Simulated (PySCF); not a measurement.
Single-point calculation, with input and output: GeH3Br

System: GeH3Br.
Method: MP2/def2-TZVPPD, RHF (PySCF 2.14.0).

The geometry comes from this level: PBE0-D4/def2-TZVP.

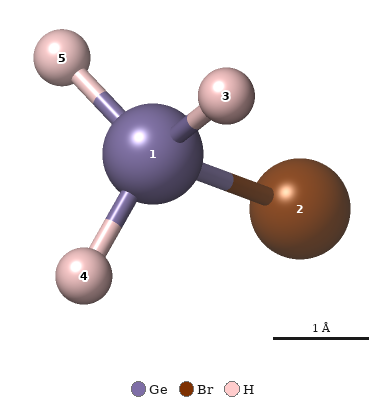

Fig. 1: The structure as given in the input (ball-and-stick view, seen at a tilt; atoms are numbered from 1 in the order of the input). Sticks mark near contacts.

The input (job.py)
```python
from pyscf import gto, scf, mp

mol = gto.Mole()
mol.atom = '''
Ge       0.139040       0.013690      -0.129150
Br      -1.548450      -0.152490       1.438270
H        0.128210       1.452190      -0.655100
H       -0.172230      -0.995930      -1.238090
H        1.453450      -0.317450       0.584070
'''
mol.charge = 0
mol.verbose = 3
mol.max_memory = 1860
mol.basis = 'def2-tzvppd'
mol.build()

hf = scf.RHF(mol)
hf.conv_tol = 1e-10
hf.kernel()
if not hf.converged:
    hf = hf.newton().run(hf.mo_coeff, hf.mo_occ)

pt = mp.MP2(hf, frozen=18).run()
etot = pt.e_tot
print('Final energy', etot)
```

Machine: 1 thread of Intel Xeon @ 2.70GHz, 189 GiB of memory available, shared host.

Command:
```bash
OMP_NUM_THREADS=1 python job.py
```

What the program printed
```
converged SCF energy = -4649.56979957853
E(RMP2) = -4650.11194709859  E_corr = -0.542147520063187
E(SCS-RMP2) = -4650.08593156371  E_corr = -0.516131985181145
Final energy -4650.111947098592
```

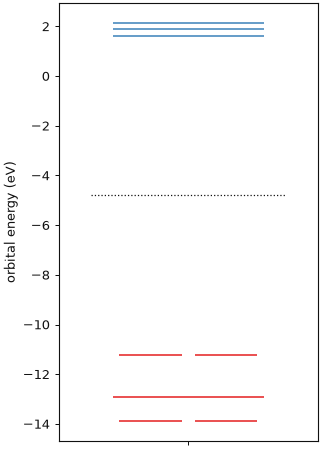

Fig. 2: Orbital energies near the frontier (SCF reference); the dotted line parts filled from empty levels, and levels within 0.02 eV of each other stand side by side. Highest filled −11.21 eV, lowest empty 1.63 eV, 12.84 eV apart.

Results in brief

```csv
quantity,value
outcome,converged
total energy,−4650.111947 hartree
SCF energy,−4649.569800 hartree
correlation energy,−0.542148 hartree
basis functions,162
HOMO of the SCF reference,−11.21 eV
LUMO of the SCF reference,1.63 eV
wall time,13 s
peak memory,1 GiB
```
